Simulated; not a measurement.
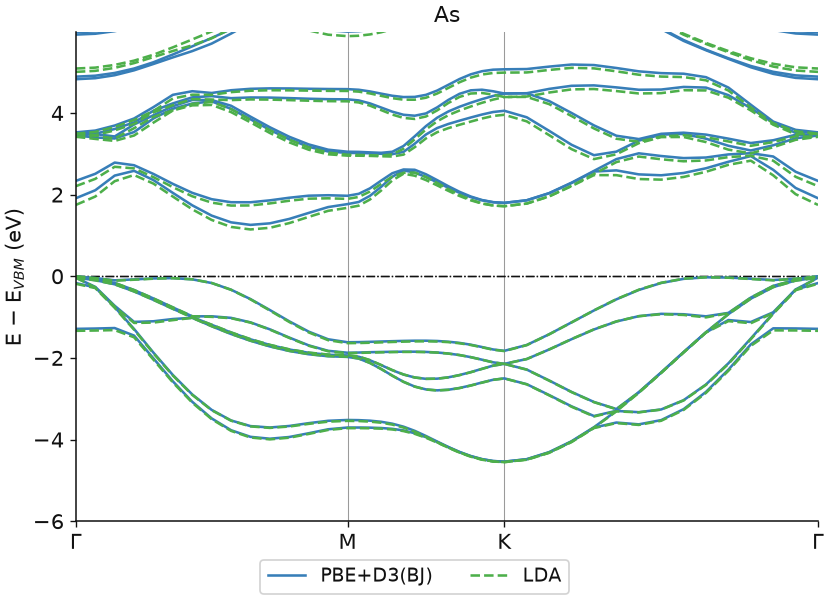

Band structures of As (sheet), 4 atoms in the cell, by two methods on the same cell. Each is counted from its own valence-band top.

Question: What changes from one method to the other?

Answer: PBE+D3(BJ) gives a gap of 1.26 eV along the path and LDA gives a gap of 1.15 eV along the path. Over the top 3 filled bands the two differ by 0.01 eV on average.

Settings. PBE+D3(BJ): DFT PBE+D3(BJ), scalar-relativistic, plane waves, PAW, no spin polarisation, 12×12×1 k mesh, 420 eV cutoff. LDA: DFT LDA, scalar-relativistic, plane waves, PAW, no spin polarisation, 12×12×1 k mesh, 420 eV cutoff.

The structure is an invented one, so it need not be a known or stable phase.

Cost: of two timed runs behind this (inputs of 4 atoms), the shorter took 3.7 min of wall time and the longer 3.8 min, on one thread of AMD EPYC (Zen 3). The hosts were shared, so the times are rough. The program was a development build.
